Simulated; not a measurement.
# Breaking a chain at one bond: linear Y chain

Runs of a linear Y chain, by PBE; each point is a run of its own. Both spins are treated alike. The vertical scale is logarithmic.

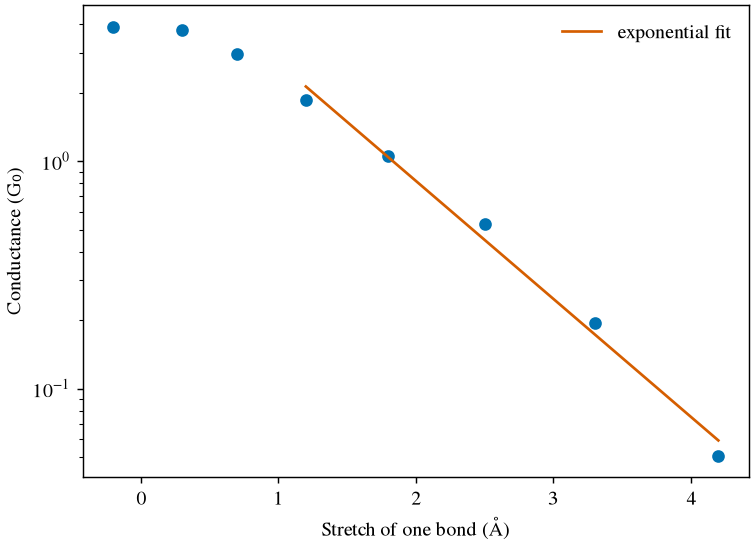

With the bond near its usual length the chain conducts 3.90 G₀; stretched by 4.2 Å it has 0.051 G₀ left. Beyond 0.9 Å of stretch the conductance falls by a factor e for every 0.84 Å, which is a decay of β = 1.19 per Å. Single conductances are uncertain: the largest of the program's own error estimates, for steps of the potential in the leads, reaches 17 %, and others add to it.

Values given without a source come from calculations.

Measured cost of this study's runs, whether or not they are used above (SCF, transmission and DOS, PBE, Y, 12 atoms, cutoff 420 eV), all on 4 threads of Intel Xeon Platinum 8259CL at 2.50GHz (Skylake/Cascade Lake), shared host:

| k-mesh | runs | wall time |
| --- | --- | --- |
| 1×1×4 | 7 | 62 to 76 s each |
| 1×1×3 | 1 | 68 s |
